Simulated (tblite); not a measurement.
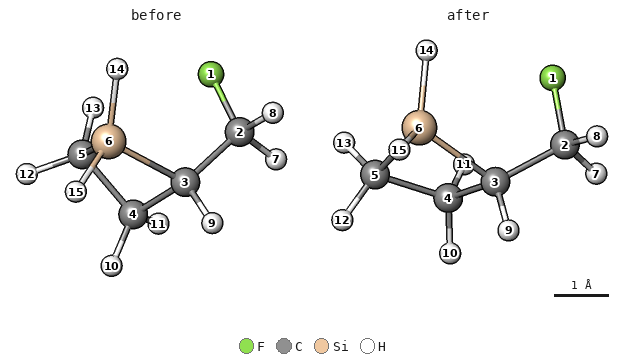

The structure of C4H9FSi before (left) and after (right) a relaxation, at one scale.

The picture is a ball-and-stick view, seen from a free direction.

These are results of GFN2-xTB geometry optimisation, gas phase in tblite, not measurements. 

Describe what moved and what it gained.

The largest move after the best rigid fit is that of H13, 1.32 Å. Largest moves by element: H 1.32 Å, F 0.68 Å, C 0.55 Å, Si 0.28 Å. Among the contacts that change: C3–Si6 1.858 → 1.925 Å, C4–C5 1.479 → 1.542 Å, C5–Si6 1.849 → 1.911 Å, C3–C4 1.500 → 1.544 Å. Bond angles that change, for instance: C5–C4–H11 116.7° → 110.6°, C3–C2–H8 106.1° → 111.5°, C3–C4–C5 94.4° → 99.8°. Groups turn about C4–C5 by about 50°, C3–C4 by about 50°, C3–Si6 by about 40°. Over 121 geometry steps the energy falls by 0.628 eV. The run took 0.68 s on 1 thread of Arm Neoverse V1 (shared host).
